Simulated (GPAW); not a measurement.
Run report: BN$_{2}$H$_{7}$, property calculation

- system: BN$_{2}$H$_{7}$
- method: RPBE/real-space grid, scalar-relativistic datasets (GPAW 26.7.0)

The geometry comes from this level: GFN2-xTB.

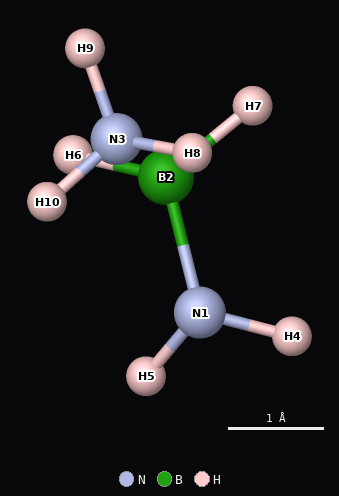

Fig. 1: The structure (ball-and-stick view, seen at an oblique angle; atoms are numbered from 1 in the order of the input). Sticks are drawn by distance; a stretched bond gets none, so the picture shows separate pieces.

**The input (mol_sp.py)**
```python
import numpy as np
from ase.io import read
from ase.units import Debye
from gpaw import GPAW

mol = read("mol.xyz")
mol.center(vacuum=4.5)

dft = GPAW(mode="fd", h=0.2, xc="RPBE", maxiter=100, txt="-")
mol.calc = dft

energy = mol.get_potential_energy()
print(f"Energy: {energy:.5f} eV")
forces = mol.get_forces()
print("Forces (eV/Ang)")
for symbol, f in zip(mol.symbols, forces):
    print(f'{symbol:2} {f[0]:9.4f} {f[1]:9.4f} {f[2]:9.4f}')
dipole = mol.get_dipole_moment() / Debye
print(f"Dipole                  {np.linalg.norm(dipole):.3f} D")
homo, lumo = dft.get_homo_lumo()
print(f"HOMO: {homo:.3f} eV")
print(f"LUMO                    {lumo:.3f} eV")
print(f"Gap = {lumo - homo:.3f} eV")
```

**File mol.xyz**
```
10

N     -1.212610     0.317700    -0.528990
B      0.259990     0.420360    -0.486070
N      0.659760    -0.636760     0.856480
H     -1.626610    -0.128260    -1.330530
H     -1.745120     1.140740    -0.299140
H      0.694940     1.467180    -0.119760
H      0.842120    -0.091620    -1.390460
H      0.343230    -1.563600     0.604120
H      1.653740    -0.629290     1.046120
H      0.130560    -0.296460     1.648210
```

Hardware: 1 thread of Arm Neoverse V2, 24 GiB of memory available, shared host.

Launch command:
```bash
python3 mol_sp.py
```

**Output**
```
__  _  _
 | _ |_)|_||  |
 |__||  | ||/\| - 26.7.0

units:  Angstrom and eV
cores:  1
OpenMP: False

Versions:
  Python: 3.12.14
  ASE:    3.29.0
  Numpy:  2.5.5
  Scipy:  1.18.1
  Libxc:  7.0.0

        _gpaw.cpython-312-aarch64-linux-gnu.so

Input parameters:
  mode=FD(),
  h=0.2,
  maxiter=100,
  xc=XC(name='RPBE')

Diagonalizing LCAO Hamiltonian
Converting LCAO to fd mode
        .-----------------------------.
       /|                             |
      / |                             |
     /  |                             |
    /   |                             |
   /    |                             |
  /     |                             |
 *      |                             |
 |      |                             |
 |      |           H                 |
 |      |            NHH              |
 |      |       H   HB                |
 |      |        N                    |
 |      |       H     H               |
 |      |                             |
 |      .-----------------------------.
 |     /                             /
 |    /                             /
 |   /                             /
 |  /                             /
 | /                             /
 |/                             /
 *-----------------------------*

Atoms  # Å, Bohr magnetons
|   | symbol |        x |        y |        z |    initial magnetic moments |
|---|--------|----------|----------|----------|-----------------------------|
| 0 |      N | 5.032510 | 6.381300 | 5.361470 | ( 0.0000,  0.0000,  0.0000) |
| 1 |      B | 6.505110 | 6.483960 | 5.404390 | ( 0.0000,  0.0000,  0.0000) |
| 2 |      N | 6.904880 | 5.426840 | 6.746940 | ( 0.0000,  0.0000,  0.0000) |
| 3 |      H | 4.618510 | 5.935340 | 4.559930 | ( 0.0000,  0.0000,  0.0000) |
| 4 |      H | 4.500000 | 7.204340 | 5.591320 | ( 0.0000,  0.0000,  0.0000) |
| 5 |      H | 6.940060 | 7.530780 | 5.770700 | ( 0.0000,  0.0000,  0.0000) |
| 6 |      H | 7.087240 | 5.971980 | 4.500000 | ( 0.0000,  0.0000,  0.0000) |
| 7 |      H | 6.588350 | 4.500000 | 6.494580 | ( 0.0000,  0.0000,  0.0000) |
| 8 |      H | 7.898860 | 5.434310 | 6.936580 | ( 0.0000,  0.0000,  0.0000) |
| 9 |      H | 6.375680 | 5.767140 | 7.538670 | ( 0.0000,  0.0000,  0.0000) |

Unit cell  # Å
| periodic |         x |         y |         z |   lengths |    angles |
|----------|-----------|-----------|-----------|-----------|-----------|
|       no | 12.398860 |  0.000000 |  0.000000 | 12.398860 | 90.000000 |
|       no |  0.000000 | 12.030780 |  0.000000 | 12.030780 | 90.000000 |
|       no |  0.000000 |  0.000000 | 12.038670 | 12.038670 | 90.000000 |

Number of symmetries: 1
Symmetry operations  # r_c * U_cc + t_c -> r_c
|   | kind |            matrix            |
|---|------|------------------------------|
| 0 |  E   |  1, 0, 0,  0, 1, 0,  0, 0, 1 |

BZ-sampling:
  Number of BZ points: 1
  Number of IBZ points: 1

  Monkhorst-Pack size: [1, 1, 1]
  Monkhorst-Pack shift: [0, 0, 0]

K-points  # in reciprocal-cell coordinates
|   |                                coordinates |     weight |
|---|--------------------------------------------|------------|
| 0 | (  0.00000000,   0.00000000,   0.00000000) | 1.00000000 |

Uniform wave function grid shape: (np.int64(59), np.int64(59), np.int64(59))
Spin-components: 1 (collinear spins)
Bands:           16
Projectors:      36
Spin-degeneracy: 2
Datatype:        float64

  Storage: CPU
  Wave functions: 26_288_512 bytes (26_288_512 per core)

Parallelization:
  kpt:    1
  domain: 1
  band:   1

Density:
  Valence electrons: 20.0
  Components: 1
  Grid points: [60 60 60]
  Charge: 0.0  # |e|

Potential:
  Grid points: [60 60 60]

species:
  N:
    name:    Nitrogen
    Z:       7.0
    valence: 5
    core:    2
    charge:  0.0  # [|e|]
    file:    N.RPBE.gz
    compensation charges:
      type: gauss
      rc: 0.18  # [Å]
      lmax: 2
    cutoffs:
      filter: 1.11  # [Å]
      core: 0.96  # [Å]
    projectors
    | kind |    occ | energy [eV] | rcut [Å] |
    |------|--------|-------------|----------|
    |   2s |  2.000 |     -18.658 |    0.603 |
    |   2p |  3.000 |      -7.050 |    0.529 |
    |    s |        |       8.553 |    0.603 |
    |    p |        |      20.161 |    0.529 |
    |    d |        |       0.000 |    0.577 |

    Using partial waves for N as LCAO basis

  B:
    name:    Boron
    Z:       5.0
    valence: 3
    core:    2
    charge:  0.0  # [|e|]
    file:    B.RPBE.gz
    compensation charges:
      type: gauss
      rc: 0.20  # [Å]
      lmax: 2
    cutoffs:
      filter: 1.14  # [Å]
      core: 1.38  # [Å]
    projectors
    | kind |    occ | energy [eV] | rcut [Å] |
    |------|--------|-------------|----------|
    |   2s |  2.000 |      -9.489 |    0.635 |
    |   2p |  1.000 |      -3.587 |    0.635 |
    |    s |        |      17.723 |    0.635 |
    |    p |        |      23.625 |    0.635 |
    |    d |        |       0.000 |    0.635 |

    Using partial waves for B as LCAO basis

  H:
    name:    Hydrogen
    Z:       1.0
    valence: 1
    core:    0
    charge:  0.0  # [|e|]
    file:    H.RPBE.gz
    compensation charges:
      type: gauss
      rc: 0.15  # [Å]
      lmax: 2
    cutoffs:
      filter: 0.85  # [Å]
      core: 0.53  # [Å]
    projectors
    | kind |    occ | energy [eV] | rcut [Å] |
    |------|--------|-------------|----------|
    |   1s |  1.000 |      -6.572 |    0.476 |
    |    s |        |      20.639 |    0.476 |
    |    p |        |       0.000 |    0.476 |

    Using partial waves for H as LCAO basis

Reference energy: -3726.965969  # eV

eigensolver:
  PPCG
  Converge bands: occupied
  niter=2

density mixing:
  MSR1-Mixer
  Pratt-step length: 0.05
  Maximum mixing coefficient: 0.75
  Old densities: 10
  SVD Regularization: 0.005
  Good broyden scale: 1.0
  Trust region scale: 1.0
  Backstep threshold: 4.0
  History deletion threshold: 6.0
  Fourier metric: weight=20.0, sigma=0.015

occupation numbers:
  # Zero width

FastPoissonSolver using
    Stencil: 6*3+1=19 point O(h^6) finite-difference Laplacian
    FFT axes: []
    FST axes: [np.int64(0), np.int64(1), np.int64(2)]

xc functional:
  name: RPBE with 2 nearest neighbor stencil
interpolation: tri-quintic # 5. degree polynomial

Initialization done in: 1.399 s

convergence criteria:
- Maximum [total energy] change in last 3 cyles: 0.0005 eV / valence electron
- Maximum integral of absolute [dens]ity change: 0.0001 electrons / valence electron
- Maximum integral of absolute [eigenst]ate change: 4e-08 eV^2 / valence electron
maximum number of iterations: 100

SCF iterations
|iter     |     time |      energy | eigst |  dens |
|---------|----------|-------------|-------|-------|
|iter:   1| 00:00:02 |  -54.882316 | +1.24 |       |
|iter:   2| 00:00:03 |  -53.745656 | +0.14 | -0.54 |
|iter:   3| 00:00:04 |  -48.477600 | +0.54 | -0.58 |
|iter:   4| 00:00:05 |  -48.478727 | -0.33 | -1.25 |
|iter:   5| 00:00:06 |  -48.480249c| -1.07 | -1.58 |
|iter:   6| 00:00:08 |  -48.480699c| -1.82 | -2.28 |
|iter:   7| 00:00:09 |  -48.481079c| -2.67 | -2.60 |
|iter:   8| 00:00:10 |  -48.481130c| -3.37 | -3.19 |
|iter:   9| 00:00:11 |  -48.481142c| -4.04 | -3.61 |
|iter:  10| 00:00:12 |  -48.481144c| -4.62 | -4.08c|
|iter:  11| 00:00:13 |  -48.481145c| -5.29 | -4.49c|
|iter:  12| 00:00:14 |  -48.481145c| -5.86 | -4.98c|
|iter:  13| 00:00:16 |  -48.481145c| -6.47 | -5.18c|
|iter:  14| 00:00:17 |  -48.481145c| -7.01 | -5.53c|
|iter:  15| 00:00:18 |  -48.481145c| -7.61c| -6.12c|

Converged in 15 steps
SCF loop duration: 16.496 s (1.100 s/step)
Energy contributions relative to reference atoms: (reference = -3726.965969)

Energy contributions:
  Kinetic:          53.506449
  Coulomb:         -58.933177
  Zero:              1.199849
  External:          0.000000
  Xc:              -44.254266
  Entropy:           0.000000
  Spinorbit:         0.000000
  ----------------------------
  Free energy:     -48.481145
  Extrapolated:    -48.481145

dipole moment: (0.104020, -0.433399, 0.542129)  # |e|*Ang

Fermi level: -2.966
Eigenvalues  # (at kpt = [0.000, 0.000, 0.000])
| band index |      eig [eV] | occ [0-2] |
|------------|---------------|-----------|
|          0 |       -23.076 |     2.000 |
|        ... |               |           |
|          2 |       -13.206 |     2.000 |
|          3 |       -13.144 |     2.000 |
|          4 |       -12.118 |     2.000 |
|          5 |       -10.926 |     2.000 |
|          6 |        -8.777 |     2.000 |
|          7 |        -8.078 |     2.000 |
|          8 |        -6.462 |     2.000 |
|          9 |        -4.906 |     2.000 |
|         10 |        -1.025 |     0.000 |
|         11 |        -0.083 |     0.000 |
|         12 |         0.191 |     0.000 |
|         13 |         0.360 |     0.000 |
|         14 |         1.121 |     0.000 |
|         15 |         1.230 |     0.000 |

Gap: 3.881 eV
Transition (v -> c):
  (s=0, k=0, n=9, [0.00, 0.00, 0.00]) -> (s=0, k=0, n=10, [0.00, 0.00, 0.00])
No difference between direct/indirect transitions
vacuum-level: 0.000  # V
Energy: -48.48115 eV

Forces  # eV/Ang
|        x |        y |        z |
|----------|----------|----------|
| -0.67168 |  0.22208 |  0.13640 |  # N    0
| -0.08430 | -0.45788 |  0.52776 |  # B    1
|  0.01290 |  0.47590 | -0.53052 |  # N    2
| -0.19214 | -0.17407 | -0.31043 |  # H    3
| -0.24486 |  0.29314 |  0.05798 |  # H    4
|  0.28064 |  0.57968 |  0.18930 |  # H    5
|  0.36737 | -0.27701 | -0.50089 |  # H    6
| -0.10331 | -0.37061 |  0.08919 |  # H    7
|  0.40893 | -0.13480 |  0.24945 |  # H    8
| -0.15843 | -0.04087 |  0.38616 |  # H    9

Force computation time: 0.036  # s
Forces (eV/Ang)
N    -0.6717    0.2221    0.1364
B    -0.0843   -0.4579    0.5278
N     0.0129    0.4759   -0.5305
H    -0.1921   -0.1741   -0.3104
H    -0.2449    0.2931    0.0580
H     0.2806    0.5797    0.1893
H     0.3674   -0.2770   -0.5009
H    -0.1033   -0.3706    0.0892
H     0.4089   -0.1348    0.2494
H    -0.1584   -0.0409    0.3862
Dipole                  3.371 D
HOMO: -4.906 eV
LUMO                    -1.025 eV
Gap = 3.881 eV
```

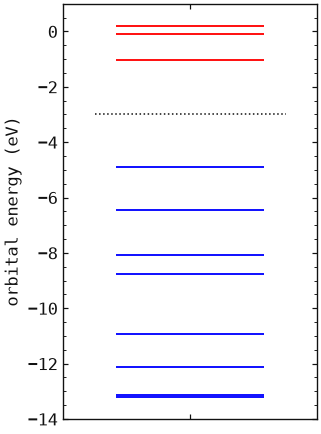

Fig. 2: Orbital energies near the frontier; the dotted line parts filled from empty levels, and levels within 0.02 eV of each other stand side by side. Highest filled −4.91 eV, lowest empty −1.02 eV, 3.89 eV apart.

**Summary**

| quantity | value |
| --- | --- |
| outcome | converged |
| energy relative to the program's reference atoms | −48.4811 eV |
| largest force | 0.720 eV/Å |
| HOMO | −4.91 eV |
| LUMO | −1.02 eV |
| dipole moment | 3.37 D |
| wall time | 18 s |
| peak memory | 0.57 GiB |
